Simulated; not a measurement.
Ta3Ti: single-point calculation

System: Ta3Ti (4 atoms in the cell).
Method: DFT, PBE, plane waves, PAW, Ueff = 2 eV on Ti d, no spin polarisation.

The structure was made by a generator, so it may or may not be a known phase. Figures and captions count atoms from 1; the log counts them from 0 in places.

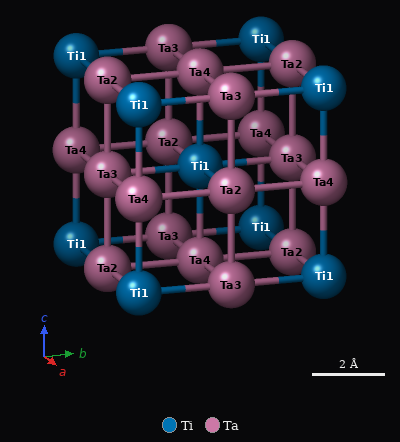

*The input geometry (ball-and-stick view of the cell 2 times as large as that of the calculation, set on its symmetry axes, seen slightly off an axis; atoms are numbered from 1 in the order of the input). An atom can appear more than once, as a periodic image.*

Near neighbours in the periodic cell (some may lie outside the picture): Ti has 6 Ta at 2.72 Å; Ta has 4 Ta at 2.72 Å and 2 Ti at 2.72 Å.

**The input**
```yaml
crystal:
  lattice:
    - [-2.719447698, 2.719447698, 2.719447698]
    - [2.719447698, -2.719447698, 2.719447698]
    - [2.719447698, 2.719447698, -2.719447698]
  atoms:
    - { symbol: Ti, position: [0.0, 0.0, 0.0] }
    - { symbol: Ta, position: [0.0, 0.5, 0.5] }
    - { symbol: Ta, position: [0.5, 0.0, 0.5] }
    - { symbol: Ta, position: [0.5, 0.5, 0.0] }
basis:
  ecutwfc: 420
kpoints:
  mp_grid: { grid: [10, 10, 10] }
hamiltonian:
  xc: pbe
  hubbard: { sites: [{ species: Ti, l: d, u_eff: 2.0 }], double_counting: fll }
scf:
  occupations: { method: gaussian, width: 0.1 }
  mixing: { algorithm: broyden, beta: 0.2 }
output:
  forces: true
  eigenvalues: true
  stress: true
```

Hardware: 1 thread of Arm Neoverse V1, 24 GiB of memory available, shared host.

Launched with:
```bash
dft run input.yaml --threads 1 --pin off --max-ram 2560MiB --backend cpu --events-out ev --progress --plain --runs-dir out
```

**Output**
```
Ti: projections on atomic orbitals take those of the free atom [Ne] 3s2 3p6 3d2 4s2, of charge +0.00 (hamiltonian.pseudopotentials.projection_atoms); the dataset's partial waves leave at most 4.1e-7 of an orbital's norm unspanned inside its sphere
Ta: projections on atomic orbitals take those of the free atom [Kr 4d10 4f14] 5s2 5p6 5d3 6s2, of charge +0.00 (hamiltonian.pseudopotentials.projection_atoms); the dataset's partial waves leave at most 6.0e-5 of an orbital's norm unspanned inside its sphere
Engine: dft, aarch64-unknown-linux-gnu
Pseudopotentials: kind: paw
Pseudopotential: Ti, paw, valence charge 12, recommended cutoff 420 eV (normal), Ti.paw
Pseudopotential: Ta, paw, valence charge 13, recommended cutoff 420 eV (normal), Ta.paw
Functional definition: PBE
  parameter kappa = 0.804
  parameter beta = 0.06672455060314922
  exchange = pbe_x(kappa = kappa, mu = beta*pi^2/3)
  correlation = pbe_c(beta = beta)
Crystal: 4 atoms, lattice volume = 80.446 Å³
Basis set: ecut = 420 eV, 1553 PW (Γ), exchange–correlation on 64×64×64 points (8 copies of the dense FFT grid, shifted against one another)
Bands: 31, of which v1, the nominal top of the filled ones, is band 26 counted from 1 (25 counted from 0)
Symmetry: 48 space group operations
Space group: Im-3m (ITA 229), of the structure as read, at distance tolerance 4.3e-5 Å
k-points: 47 of 1000
Non-local potential: Ti, projectors of the file, l = 0: 3, l = 1: 2, l = 2: 3, l = 3: 1
Non-local potential: Ta, projectors of the file, l = 0: 3, l = 1: 2, l = 2: 2, l = 3: 1
PAW form: soft (Blöchl's): semilocal exchange-correlation on the pseudo side does not see the compensation charge
PAW one-centre angular grid: Ti, 590 points (default); XC on 64 Gauss nodes
PAW one-centre angular grid: Ta, 590 points (default); XC on 64 Gauss nodes
Initial density: superposition of atomic densities (chi_scale 0.1, normalization cell, long waves kept (reshape's long-wave potential 0.00 eV rms))
Initial wavefunctions: pseudopotential atomic-orbital guess
Functional: x = pbe(κ = 0.804, μ = 0.2195149727645171), c = pbe(β = 0.06672455060314922)
SCF iter   1: F=—  HF=-32290.208131 eV  |F-HF|=—  |Δ(HF+E_count)|=         —  Δρ=4.76e-2  dr2=1.66e0  ethr=3.10e-3  ⟨swp⟩=4.3  Hψ=5701  notcnv=0
preconditioner: auto → Kerker (q_TF=auto, 2.529 Å⁻¹)  [metal: Δε(μ)=0.063 eV  Ē_g=3.508 eV  σ=0.100 eV  W_gap=0.33  n_scr=18 (ndim 8)  ℏωp=18.0 eV  f_vac=0.000  D(μ)=4.89/eV (n_scr^D=54)]
SCF iter   2: F=—  HF=-32290.073681 eV  |F-HF|=—  |Δ(HF+E_count)|=   1.34e-1  Δρ=3.40e-2  dr2=6.19e-1  ethr=3.10e-3  ⟨swp⟩=2.0  Hψ=2025  notcnv=0  defer=27  κ⁻¹=1.0e0(r=1)
SCF iter   3: F=—  HF=-32290.060404 eV  |F-HF|=—  |Δ(HF+E_count)|=   1.33e-2  Δρ=2.34e-2  dr2=2.79e-1  ethr=1.21e-3  ⟨swp⟩=2.1  Hψ=1816  notcnv=0  defer=29  κ⁻¹=5.3e-3(r=2)
SCF iter   4: F=—  HF=-32290.155859 eV  |F-HF|=—  |Δ(HF+E_count)|=   9.55e-2  Δρ=1.74e-2  dr2=4.14e-1  ethr=5.48e-4  ⟨swp⟩=3.1  Hψ=2957  notcnv=0  defer=29  κ⁻¹=8.6e-5(r=3)
SCF iter   5: F=—  HF=-32290.119556 eV  |F-HF|=—  |Δ(HF+E_count)|=   3.63e-2  Δρ=8.86e-3  dr2=8.74e-2  ethr=5.48e-4  ⟨swp⟩=2.5  Hψ=2619  notcnv=0  defer=33  κ⁻¹=4.6e-5(r=4)
SCF iter   6: F=—  HF=-32290.119054 eV  |F-HF|=—  |Δ(HF+E_count)|=   5.02e-4  Δρ=6.65e-3  dr2=5.68e-2  ethr=1.71e-4  ⟨swp⟩=1.0  Hψ=1441  notcnv=0  defer=33  κ⁻¹=2.1e-5(r=5)
SCF iter   7: F=—  HF=-32290.114075 eV  |F-HF|=—  |Δ(HF+E_count)|=   4.98e-3  Δρ=8.16e-4  dr2=3.44e-4  ethr=1.11e-4  ⟨swp⟩=2.0  Hψ=1887  notcnv=0  defer=33  κ⁻¹=1.6e-6(r=6)
SCF iter   8: F=—  HF=-32290.114167 eV  |F-HF|=—  |Δ(HF+E_count)|=   9.21e-5  Δρ=2.53e-4  dr2=3.05e-5  ethr=6.75e-7  ⟨swp⟩=2.0  Hψ=2107  notcnv=0  defer=33  κ⁻¹=4.9e-7(r=7)
SCF iter   9: F=—  HF=-32290.114173 eV  |F-HF|=—  |Δ(HF+E_count)|=   6.30e-6  Δρ=1.52e-4  dr2=1.69e-5  ethr=5.99e-8  ⟨swp⟩=3.0  Hψ=2762  notcnv=0  defer=32  κ⁻¹=5.6e-8(r=8)
SCF iter  10: F=—  HF=-32290.114176 eV  |F-HF|=—  |Δ(HF+E_count)|=   2.87e-6  Δρ=1.15e-4  dr2=1.58e-5  ethr=3.32e-8  ⟨swp⟩=2.0  Hψ=2506  notcnv=0  defer=32  κ⁻¹=1.1e-8(r=8)
SCF iter  11: F=—  HF=-32290.114174 eV  |F-HF|=—  |Δ(HF+E_count)|=   1.41e-6  Δρ=3.92e-5  dr2=2.32e-6  ethr=3.09e-8  ⟨swp⟩=2.0  Hψ=1753  notcnv=0  defer=32  κ⁻¹=1.7e-9(r=8)
SCF iter  12: F=-32290.114174 eV  HF=-32290.114174 eV  |F-HF|=4.37e-8  |Δ(HF+E_count)|=   1.69e-7  Δρ=7.48e-6  dr2=3.16e-8  ethr=1.96e-10  ⟨swp⟩=6.4  Hψ=5769  notcnv=0
SCF 1 converged in 12 iterations: F = -32290.114174 eV  dr2 = 3.16e-8
  greatest PAW one-centre occupation: 1.000 electrons in one spin orbital (limit 2), on the Ta atom at site 1 (counted from 0), in its partial waves of l = 0
```

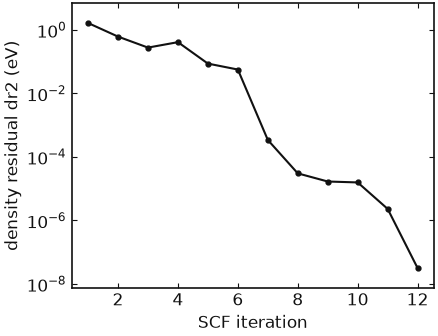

*Convergence of the self-consistent field: density residual dr2 against the SCF iteration.*

The residual falls almost steadily, with no more than small rises.

```
SCF converged after 12 iterations
Stability not checked: this state was not tested for a lower state beside it, because the mixer in use, unlike msr1, does not test its closes by its own steps (another_mixer; see scf.mixing.algorithm and scf.lower_state_search)
Free energy (F): -32290.114174 eV
Harris-Foulkes:  -32290.114174 eV  (|F-HF|=4.37e-8)
Internal energy: -32290.084308 eV  (E = F + TS)
E sigma→0 (E₀):  -32290.099241 eV
Entropy (-TS):   -0.029866 eV (-7.467 meV/atom)
Fermi energy:    15.079713 eV
--- Per-component energies (eV) ---
  E_band       = -589.184943
  E_kinetic    = 1367.042133
  E_local      = -2907.504208  (includes V_loc(G=0)·N_el)
  E_nonlocal   = 56.790436
  E_hartree    = 1066.453568
  E_xc         = -749.435380
  E_vxc        = -729.666906  (∫ρ·V_xc dr)
  E_hubbard    = 1.932223  (on-site DFT+U / exact-exchange correction)
  E_vhub       = 1.012591  (the Hubbard potential's part of the band-sum identity)
  E_paw        = -26237.854244  (= ΣΔE_a)
  E_vpaw       = -509.756359  (= ΣTr[D̂ρ^β])
  E_aug_tail   = 0.000573  (compensation charges beyond the density's cutoff)
  E_ewald      = -4887.509408
  E_smearing   = -0.029866  (= −TS)
  E_closure    = -0.000000  (closes the sum)
  Σ components = -32290.114174   (vs F -32290.114174, Δ=0.00e0)
--- Forces (eV/Å), atoms counted from 1 ---
  atom   1  Ti    -0.00000000     0.00000000    -0.00000000
  atom   2  Ta     0.00000000    -0.00000000    -0.00000000
  atom   3  Ta     0.00000000    -0.00000000    -0.00000000
  atom   4  Ta     0.00000000    -0.00000000    -0.00000000
  max |Σ_I F_I| component: 4.40e-29 eV/Å
--- Stress (GPa, compression-positive) ---
        0.839566      -0.000000       0.000000
        0.000000       0.839566      -0.000000
        0.000000       0.000000       0.839566
  P = ⅓ Tr σ = 0.8396 GPa (8.396 kbar)
--- Band table (eV; the first three rows and the last of 47) ---
  k-point 0: bands = ["-52.2428", "-52.1010", "-52.1010", "-41.6187", "-19.3113", "-19.3113", "-19.3113", "-18.9134", "-18.9134", "-18.9134", "-18.1164", "-18.1164", "-18.1164", "-17.7003", "-17.7003", "-17.7003", "8.1687", "11.5293", "11.5293", "11.5293", "12.7317", "12.7317", "14.0731", "14.1824", "14.1824", "17.9253", "17.9253", "17.9253", "18.4043", "18.4043", "18.4043"]
  k-point 1: bands = ["-52.2397", "-52.1040", "-52.1011", "-41.6188", "-19.3116", "-19.2847", "-19.2832", "-18.9135", "-18.9009", "-18.8980", "-18.1485", "-18.1459", "-18.1150", "-17.7181", "-17.7180", "-17.7019", "8.3157", "11.6066", "11.6323", "11.6449", "12.7905", "12.8539", "14.0579", "14.2201", "14.2504", "17.6700", "17.6870", "17.7416", "17.9355", "18.2305", "18.2638"]
  k-point 2: bands = ["-52.2309", "-52.1127", "-52.1015", "-41.6191", "-19.3125", "-19.2074", "-19.2017", "-18.9137", "-18.8659", "-18.8555", "-18.2401", "-18.2313", "-18.1113", "-17.7667", "-17.7664", "-17.7061", "8.7417", "11.8286", "11.9355", "11.9487", "12.9502", "13.2138", "13.8874", "14.4322", "14.4780", "16.9345", "17.0190", "17.1598", "17.2009", "18.2245", "18.2980"]
  k-point 46: bands = ["-52.1927", "-52.1927", "-52.0577", "-41.6187", "-19.3662", "-19.3662", "-19.3662", "-18.8689", "-18.8689", "-18.8689", "-18.0991", "-18.0991", "-18.0991", "-17.7156", "-17.7156", "-17.7156", "11.5405", "11.5405", "12.1533", "13.1619", "13.1619", "13.1619", "13.4053", "14.0089", "14.0089", "15.0014", "15.0014", "15.0014", "17.4363", "17.4363", "17.4363"]
Occupation matrices written to [file]
```

**Key numbers**

- outcome: converged
- space group (tolerance 0.01 Å): Im-3m (229)
- electrons treated: 51
- free energy: −32290.1142 eV
- Fermi energy: 15.080 eV
- gap on the k-point mesh: none (metallic)
- pressure: 0.84 GPa
- largest force (length of the vector): under 0.001 eV/Å
- wall time: 13 s
- peak memory: 0.48 GiB

**Notes**

Settings chosen away from the usual ones: hamiltonian.hubbard set to {"sites": [{"species": "Ti", "l": "d", "u_eff": 2.0}], "double_counting": "fll"}; scf.mixing.algorithm set to broyden; scf.mixing.beta set to 0.2; kpoints.mp_grid.grid set to [10, 10, 10] (from [12, 12, 12]). These settings are looser than, or depart from, a standard set-up, so the numbers are not reference values for this system. Spin–orbit coupling is left out, which matters for Ta.
